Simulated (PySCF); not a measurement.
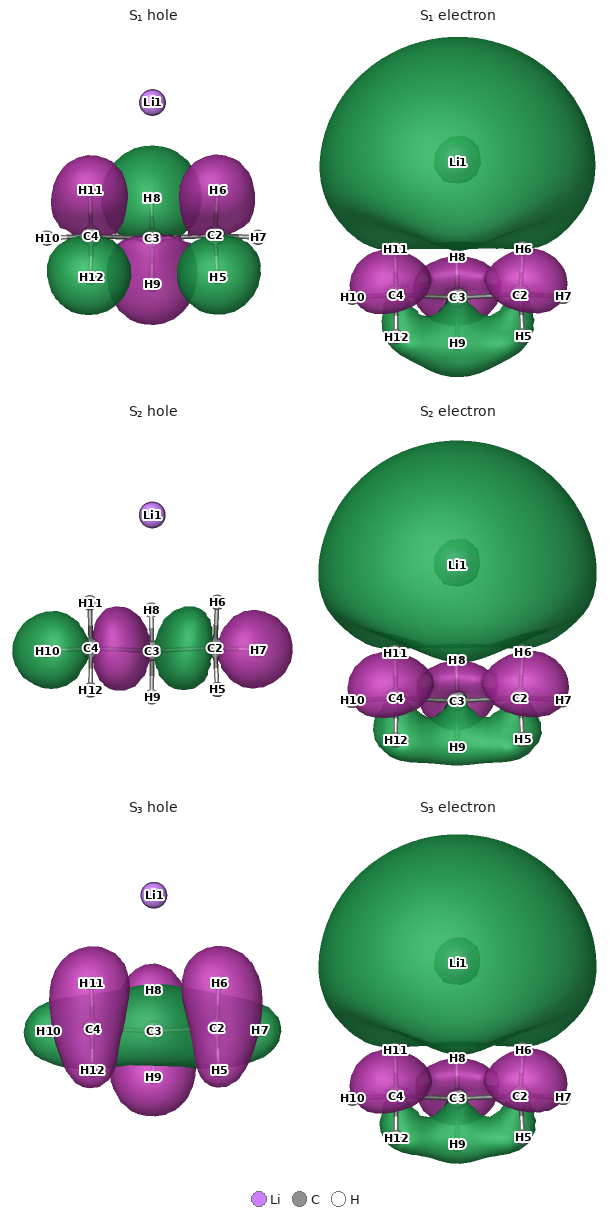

Figure 1: C3H8Li, charge +1, SMILES `[Li+].CCC`. Leading natural transition orbitals (CIS singlet states).

Computed with PySCF, HF/def2-SVP, geometry: GFN2-xTB. The pair's geometry is semi-empirical, so its contact may be too short or too long. GFN2-xTB bond lengths at metals and heavier atoms can be off by up to 0.1 Å and shapes distorted, which carries into these values. Without diffuse functions Rydberg states are missing, so the states' numbers hold for this basis only.

Question: Give the energy and character of each state.

Answer: By state:
- S₁: 8.84 eV (140 nm), f = 0.022, partly diffuse acceptor orbital, which a basis without diffuse functions describes poorly; the leading pair carries 97 %; hole on C3 (25 %), H8 (18 %) and C2 and C4 (12 % each), electron on Li1 (68 %), H8 (7 %) and C3 (6 %) (atom shares of so diffuse an orbital are rough); their centroids lie 2.4 Å apart.
- S₂: 9.04 eV (137 nm), f = 0.002, partly diffuse acceptor orbital, which a basis without diffuse functions describes poorly; the leading pair carries 98 %; hole on C2 and C4 (24 % each), C3 (23 %) and H7 and H10 (11 % each), electron on Li1 (67 %) and H6, H8 and H11 (5 % each) (atom shares of so diffuse an orbital are rough); their centroids lie 2.5 Å apart; S₃ lies within 0.1 eV of it.
- S₃: 9.11 eV (136 nm), f = 0.068, partly diffuse acceptor orbital, which a basis without diffuse functions describes poorly; the leading pair carries 98 %; hole on C3 (26 %), C2 and C4 (17 % each) and H9 (10 %), electron on Li1 (70 %) and H6, H8 and H11 (5 % each) (atom shares of so diffuse an orbital are rough); their centroids lie 2.5 Å apart; S₂ lies within 0.1 eV of it.

The PySCF run took 34 s on 1 thread of Arm Neoverse V1 (shared host), peak memory 0.32 GiB.
